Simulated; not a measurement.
Single-point calculation, with input and output: Bi

The run: single-point calculation of Bi (slab, 2 atoms in the cell). Method and program: DFT, LDA, plane waves, PAW, no spin polarisation.

Figures and captions count atoms from 1; the log counts them from 0 in places.

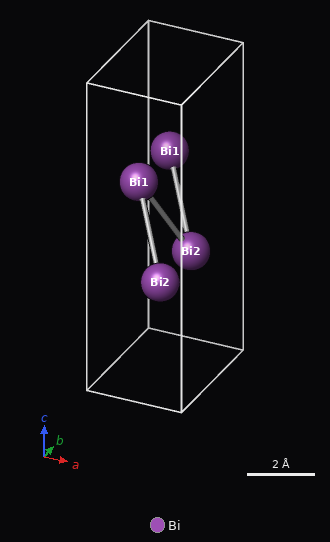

Fig. 1: The input geometry (ball-and-stick view of the 1 × 2 repeat of the cell, with the vacuum cut short, seen slightly off an axis; atoms are numbered from 1 in the order of the input). Near neighbours in the crystal (not all of them lie inside the picture): Bi has 3 Bi at 3.44 Å.

## Summary

| quantity | value |
| --- | --- |
| outcome | converged |
| electrons treated | 30 |
| free energy | −24169.9282 eV |
| Fermi energy | −4.146 eV |
| gap on the k-point mesh | none (metallic) |
| largest force (length of the vector) | 1.390 eV/Å |
| hardware | 1 thread of Arm Neoverse V1, 24 GiB of memory available, shared host |
| wall time | 2.5 s |
| peak memory | 0.4 GiB |

## Remarks

Settings chosen away from the usual ones: kpoints.mp_grid.grid set to [4, 4, 1] (from [9, 9, 1]); scf.occupations.method set to fermi_dirac (from gaussian); scf.occupations.width set to 0.005 (from 0.02); scf.algorithm set to density_mixing. These settings are looser than, or depart from, a standard set-up, so the numbers are not reference values for this system. Spin–orbit coupling is left out, which matters for Bi.

## Input
```yaml
crystal:
  lattice:
    - [3.945, 0.0, 0.0]
    - [-1.9725, 3.4164702179, 0.0]
    - [0.0, 0.0, 28.0]
  atoms:
    - { symbol: Bi, position: [0.3333333333, 0.6666666667, 0.5459464286] }
    - { symbol: Bi, position: [0.6666666667, 0.3333333333, 0.4540535714] }
  periodic: [true, true, false]
basis:
  ecutwfc: 420
kpoints:
  mp_grid: { grid: [4, 4, 1] }
hamiltonian:
  xc: lda
scf:
  occupations: { method: fermi_dirac, width: 0.005 }
  algorithm: density_mixing
output:
  forces: true
  eigenvalues: true
  stress: true
```

Launch command:
```bash
dft run input.yaml --threads 1 --pin off --max-ram 3072MiB --backend cpu --events-out ev --progress --plain --runs-dir out
```

## What the program printed
```
Engine: dft, aarch64-unknown-linux-gnu
Pseudopotentials: kind: paw
Pseudopotential: Bi, paw, valence charge 15, recommended cutoff 420 eV (normal), Bi.paw
Functional definition: SPW92
  exchange = slater_x
  correlation = pw_c
Crystal: 2 atoms, lattice volume = 377.383 Å³
Basis set: ecut = 420 eV, 7473 PW (Γ)
Bands: 19, of which v1, the nominal top of the filled ones, is band 15 counted from 1 (14 counted from 0)
Symmetry: 12 space group operations
Space group: P-3m1 (ITA 164), of the structure as read, at distance tolerance 7.2e-5 Å
k-points: 4 of 16
Non-local potential: Bi, projectors of the file, l = 0: 2, l = 1: 2, l = 2: 2, l = 3: 2
PAW form: soft (Blöchl's): semilocal exchange-correlation on the pseudo side does not see the compensation charge
PAW frozen core: Bi, regenerated for the run's functional, and the local potential with it (the file was generated under x = pbe(κ = 0.804, μ = 0.2195149727645171), c = pbe(β = 0.06672455060314922))
PAW one-centre angular grid: Bi, 590 points (default); XC on 64 Gauss nodes
Initial density: superposition of atomic densities (neutral atoms: chi_scale 0, normalization atom), corrected by the library's trained network
Initial wavefunctions: pseudopotential atomic-orbital guess
Functional: x = slater, c = lda
SCF iter   1: F=—  HF=-24169.931580 eV  |F-HF|=—  |Δ(HF+E_count)|=         —  Δρ=1.76e-3  dr2=8.93e-3  ethr=1.77e-3  ⟨swp⟩=12.8  Hψ=595  notcnv=0
preconditioner: auto → LDOS  [insulator: Δε(μ)=0.063 eV  Ē_g=7.340 eV  σ=0.005 eV  W_gap=0.67  n_scr=14 (ndim 8)  ℏωp=6.0 eV  f_vac=0.739  D(μ)=16.69/eV (n_scr^D=138)  ε∞_Penn≈1.7  β→1.0]
SCF iter   2: F=—  HF=-24169.928929 eV  |F-HF|=—  |Δ(HF+E_count)|=   2.65e-3  Δρ=7.44e-4  dr2=3.51e-3  ethr=2.98e-5  ⟨swp⟩=5.0  Hψ=274  notcnv=0  defer=1
SCF iter   3: F=—  HF=-24169.928142 eV  |F-HF|=—  |Δ(HF+E_count)|=   7.86e-4  Δρ=3.59e-4  dr2=6.55e-4  ethr=1.17e-5  ⟨swp⟩=3.2  Hψ=172  notcnv=0  defer=1
SCF iter   4: F=—  HF=-24169.928059 eV  |F-HF|=—  |Δ(HF+E_count)|=   8.32e-5  Δρ=1.23e-4  dr2=7.74e-5  ethr=2.18e-6  ⟨swp⟩=3.5  Hψ=177  notcnv=0  defer=1
SCF iter   5: F=—  HF=-24169.928170 eV  |F-HF|=—  |Δ(HF+E_count)|=   1.11e-4  Δρ=3.93e-5  dr2=1.56e-5  ethr=2.58e-7  ⟨swp⟩=3.2  Hψ=151  notcnv=0  defer=1
SCF iter   6: F=—  HF=-24169.928168 eV  |F-HF|=—  |Δ(HF+E_count)|=   1.50e-6  Δρ=9.98e-6  dr2=2.26e-6  ethr=5.21e-8  ⟨swp⟩=2.5  Hψ=168  notcnv=0  defer=1
SCF iter   7: F=—  HF=-24169.928168 eV  |F-HF|=—  |Δ(HF+E_count)|=   2.40e-7  Δρ=3.35e-6  dr2=4.07e-7  ethr=7.53e-9  ⟨swp⟩=2.8  Hψ=122  notcnv=0  defer=1
SCF iter   8: F=-24169.928168 eV  HF=-24169.928168 eV  |F-HF|=1.19e-8  |Δ(HF+E_count)|=   6.48e-8  Δρ=1.23e-6  dr2=6.48e-9  ethr=3.33e-10  ⟨swp⟩=11.0  Hψ=443  notcnv=0
SCF 1 converged in 8 iterations: F = -24169.928168 eV  dr2 = 6.48e-9
  greatest PAW one-centre occupation: 0.988 electrons in one spin orbital (limit 2), on the Bi atom at site 1 (counted from 0), in its partial waves of l = 2
SCF converged after 8 iterations
Free energy (F): -24169.928168 eV
Harris-Foulkes:  -24169.928168 eV  (|F-HF|=1.19e-8)
Internal energy: -24169.926967 eV  (E = F + TS)
E sigma→0 (E₀):  -24169.927568 eV
Entropy (-TS):   -0.001201 eV (-0.601 meV/atom)
Fermi energy:    -4.146226 eV
--- Per-component energies (eV) ---
  E_band       = -634.873974
  E_kinetic    = 601.440749
  E_local      = -35846.008697  (includes V_loc(G=0)·N_el)
  E_nonlocal   = 1126.919696
  E_hartree    = 17172.868930
  E_xc         = -297.736370
  E_vxc        = -284.970211  (∫ρ·V_xc dr)
  E_paw        = -20705.255272  (= ΣΔE_a)
  E_vpaw       = -577.985358  (= ΣTr[D̂ρ^β])
  E_aug_tail   = -0.001053  (compensation charges beyond the density's cutoff)
  E_ewald      = 13777.854820
  E_core_change = -0.009770  (= ΣΔE_core)
  E_smearing   = -0.001201  (= −TS)
  E_closure    = 0.000000  (closes the sum)
  Σ components = -24169.928168   (vs F -24169.928168, Δ=0.00e0)
--- Forces (eV/Å), atoms counted from 1 ---
  atom   1  Bi     0.00000000     0.00000000    -1.39017332
  atom   2  Bi    -0.00000000    -0.00000000     1.39017332
  max |Σ_I F_I| component: 2.31e-18 eV/Å
--- 2D stress c σ (N/m, compression-positive) ---
       -4.023346      -0.000000       0.000000
        0.000000      -4.023346       0.000000
        0.000000       0.000000       0.000000
  P = ½ c Tr σ = -4.0233 N/m
--- Band table (eV) ---
  k-point 0: bands = ["-27.0470", "-27.0470", "-27.0312", "-27.0145", "-27.0145", "-27.0019", "-26.9782", "-26.9782", "-26.9394", "-26.9394", "-16.3779", "-14.5555", "-6.8099", "-3.4720", "-2.4184", "-2.4184", "-1.2672", "-1.2672", "-0.6352"]
  k-point 1: bands = ["-27.0578", "-27.0459", "-27.0239", "-27.0061", "-26.9933", "-26.9927", "-26.9833", "-26.9683", "-26.9459", "-26.9358", "-15.7954", "-14.2610", "-6.3176", "-5.9969", "-4.1883", "-3.5168", "-2.4723", "-1.6311", "0.2025"]
  k-point 2: bands = ["-27.0590", "-27.0483", "-27.0283", "-27.0179", "-26.9892", "-26.9635", "-26.9619", "-26.9570", "-26.9568", "-26.9323", "-14.8282", "-14.1661", "-7.7493", "-6.9363", "-4.2212", "-4.1497", "-3.1601", "-2.1322", "0.1581"]
  k-point 3: bands = ["-27.0568", "-27.0482", "-27.0215", "-27.0021", "-26.9966", "-26.9735", "-26.9689", "-26.9580", "-26.9515", "-26.9372", "-14.8952", "-14.1095", "-6.8684", "-6.8371", "-5.7818", "-4.0860", "-3.7545", "-2.3669", "1.0328"]
```
